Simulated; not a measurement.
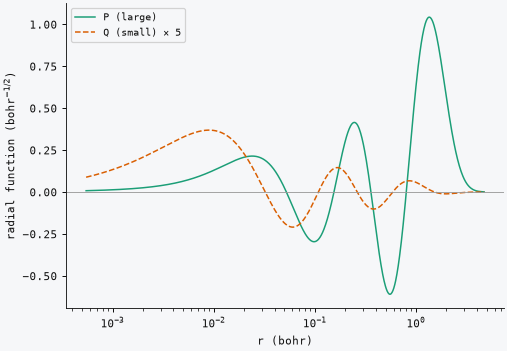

U¹¹⁺ (Z = 92, 81 electrons) in the configuration [Xe] 4f14 5d10 6s2 6p1 (6p1/2: 1). Method: Dirac Kohn-Sham, BLYP, spin-unpolarised, spherical densities, point nucleus; computed with the in-house radial solver.

The plot shows the large and small radial components of the 6p1/2 spinor.

Q: Read the plot.

Answer: The spinor has κ = 1: the large component has l = 1 and 4 radial nodes (r = 0.0523, 0.155, 0.359 and 0.803 bohr), the small one has l = 0. The small component carries 0.035 % of the norm; ⟨r⟩ = 1.41 bohr and the eigenvalue is −167.2 eV.

Timing: the run behind this needed 0.19 s on one thread of Arm Neoverse V2. The host was shared, so the time is rough.
